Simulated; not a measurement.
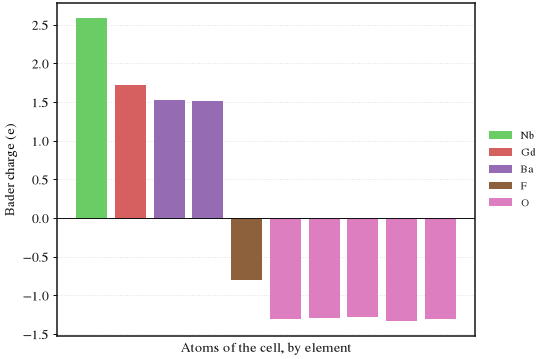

Bader charges of the atoms (positive: electrons lost).

Calculation on Ba2GdNbO5F (defect cell), 10 atoms in the cell.

Level of theory: DFT with a composed functional (B88 exchange, PBE correlation), PAW plane waves, no spin polarisation, 4×4×4 k mesh, 420 eV cutoff, Fermi-Dirac smearing of 0.1 eV.

Question: What are the charges by element?

Answer: The Bader charges are Nb +2.58 e, Gd +1.72 e, Ba +1.52 e, F −0.81 e and O from −1.34 to −1.29 e. Summed over the cell, Ba gives up most (3.0 e) and O takes most (6.5 e).

The open f shell carries no moment in this run, so this isn't likely the ground state. The atoms aren't at rest in this cell (largest force 4.4 eV/Å), so the relaxed material can differ. Spin-orbit coupling is left out, which matters for Gd.

Cost: the run behind this (10 atoms in its input) took 2.9 min (wall time) on one thread (processor not recorded). The program was a development build.
